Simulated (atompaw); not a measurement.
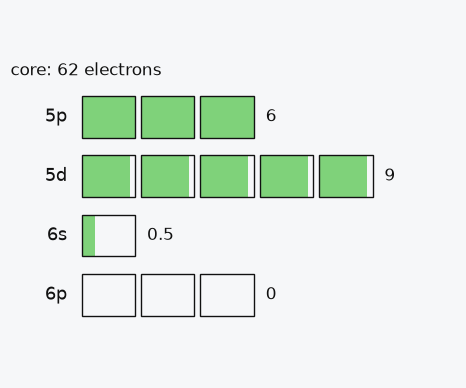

The valence shells of the reference configuration: a box for each of the 2l + 1 orbitals, shaded by the share of the shell that is filled, with the electron count at the right.

# Pt: pseudopotential generation

Platinum (Pt, Z = 78), core [Kr] 4d10 4f14 5s2, reference valence 5p6 5d9 6s0.5 6p0 (an ion of charge +0.5), valence charge 16. Level asked for: PAW (atompaw) potential, PBEsol, scalar-relativistic, made with atompaw 4.2.0.5.

## Input
```
Pt 78
GGA-PBESOL scalarrelativistic loggrid 2001 logderivrange -6 5 276
6 6 5 4 0 0
6 0 0.5
6 1 0
5 2 9
0 0 0
c
c
c
c
c
v
c
c
c
v
v
c
c
v
c
2
2.10 1.60 2.05 2.00
y
3.9
n
n
y
2.25
n
bloechl sinc
3 0 troulliermartins
```

The lines that ask for output files, and the closing END, are left off the end of the input.

Run as:
```bash
atompaw < Pt.input > Pt.log
```

## Log
```
 Completed calculations for Pt (AE)

 Exchange-correlation type: GGA, Perdew-Burke-Ernzerhof modified (PBEsol)

 Radial integration grid is logarithmic
 r0 =   8.7953405E-05 h =   6.8603656E-03   n =      2001 rmax =   8.0000000E+01

 Scalar relativistic calculation

 AEatom converged in  35 iterations
   nz     =  78.00
   delta  =       5.600904054861E-17

 All Electron Orbital energies:
  n  l      occupancy      energy
  1  0      2.0000000E+00 -5.7634196E+03
  2  0      2.0000000E+00 -1.0127307E+03
  3  0      2.0000000E+00 -2.3809003E+02
  4  0      2.0000000E+00 -5.1364233E+01
  5  0      2.0000000E+00 -7.7796033E+00
  6  0      5.0000000E-01 -6.7590671E-01
  2  1      6.0000000E+00 -8.7771200E+02
  3  1      6.0000000E+00 -1.9878033E+02
  4  1      6.0000000E+00 -3.8474060E+01
  5  1      6.0000000E+00 -4.4123931E+00
  6  1      0.0000000E+00 -2.5856959E-01
  3  2      1.0000000E+01 -1.5616618E+02
  4  2      1.0000000E+01 -2.2830161E+01
  5  2      9.0000000E+00 -7.4346976E-01
  4  3      1.4000000E+01 -5.4448183E+00

 Total energy
   Total                    :   -36816.45741437942343

 ---
 Completed calculations for Pt (SC)

 Exchange-correlation type: GGA, Perdew-Burke-Ernzerhof modified (PBEsol)

 Radial integration grid is logarithmic
 r0 =   8.7953405E-05 h =   6.8603656E-03   n =      2001 rmax =   8.0000000E+01

 Scalar relativistic calculation

 SCatom converged in   5 iterations
   nz     =  78.00
   delta  =       2.713409477592E-16

 Valence Electron Orbital energies:
  n  l      occupancy      energy
   6  0      5.0000000E-01 -6.7590671E-01
   5  1      6.0000000E+00 -4.4123931E+00
   6  1      0.0000000E+00 -2.5856959E-01
   5  2      9.0000000E+00 -7.4346976E-01

 Total energy
   Total                    :   -36816.45741440142592
   Valence                  :     -847.17939464113272

 PAW parameters:
       lmax =            2
         rc =    2.1085326464504650
        irc =         1471
   rc_shape =    1.6024993171444299
    rc_vloc =    2.0514557325972071
    rc_core =    2.0096642461546415

iter nodes cp cpmin cpmax 999 1 -1.0204241E+01 -1.0000000E+02 -9.7596315E+00
iter nodes del 999 1 1.9799200038688696
bsolv iter cp 1000 -10.335755665808243
iter nodes cp cpmin cpmax 1000 1 -1.0335756E+01 -1.0000000E+02 -9.7596315E+00
iter nodes del 1000 1 2.4419627627073943
terminating projector 1000
```

## Outcome

```
 quantity                      value
  outcome        ended with an error
 hardware  1 CPU thread, shared host
wall time                       11 s
```

## Diagnosis

The generator stopped with the message “atompaw: terminating projector 1000”. In words: the iteration for the Blöchl projector did not settle.
